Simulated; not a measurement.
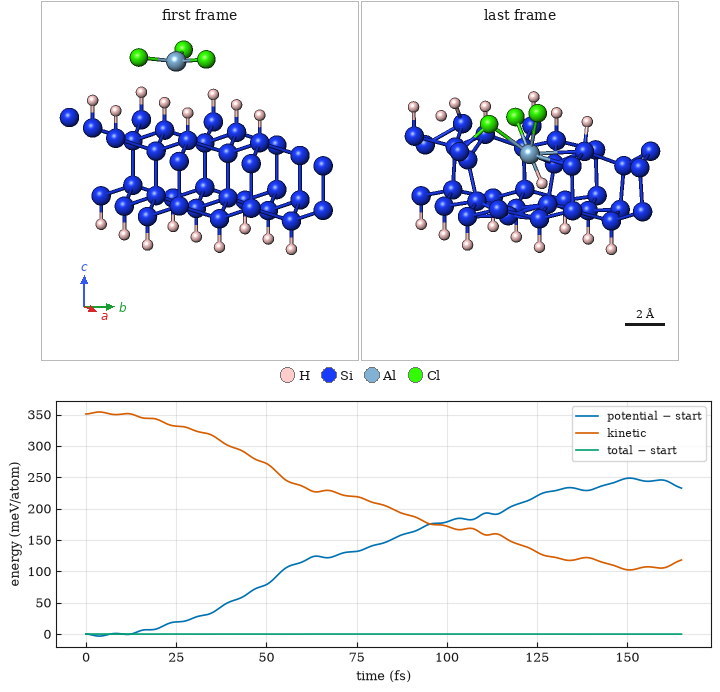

Molecular dynamics of AlCl3 on Si(111), H-covered but for one site, underside capped with H (57 atoms in the cell), of which 165 fs are on record. A ball-and-stick model of the simulation cell, with the vacuum cut short, seen slightly off an axis. Bonds to atoms that aren't drawn are left out.

Level of theory: DFT PBE-D3(BJ), scalar-relativistic, plane waves, PAW. Settings: plane-wave cutoff 420 eV; k-point mesh 1 × 1 × 1; Fermi-Dirac smearing 0.02 eV; spin collinear; 18 atoms held fixed; constant energy (NVE); time step 0.75 fs; at the start 4 atoms move with typed velocities and the others are at rest.

Check the integration.

The total energy stays between −0.15 and 0.014 meV per atom of its start. A straight-line fit has a slope that amounts to −0.011 meV per atom over 165 fs (under 0.1 % of the mean kinetic energy), its mean offset in the second half is under 0.1 %, and the ripple about the line is under 0.1 % of the kinetic energy's fluctuation. With a drift under 2 % and a ripple under 7 %, the integration is accurate. The run was cut off by its time limit after 220 steps. The mean temperature in the second half is 1606 K (standard deviation 351 K). The potential energy still changes at the end, so equilibrium isn't shown. The potential energy in the second half lies on average 209 meV per atom above the first frame.

Cost: 99 min on 4 threads of Arm Neoverse V1, on a shared host, peak memory 2.9 GiB.

PAW datasets: the set soft_1.
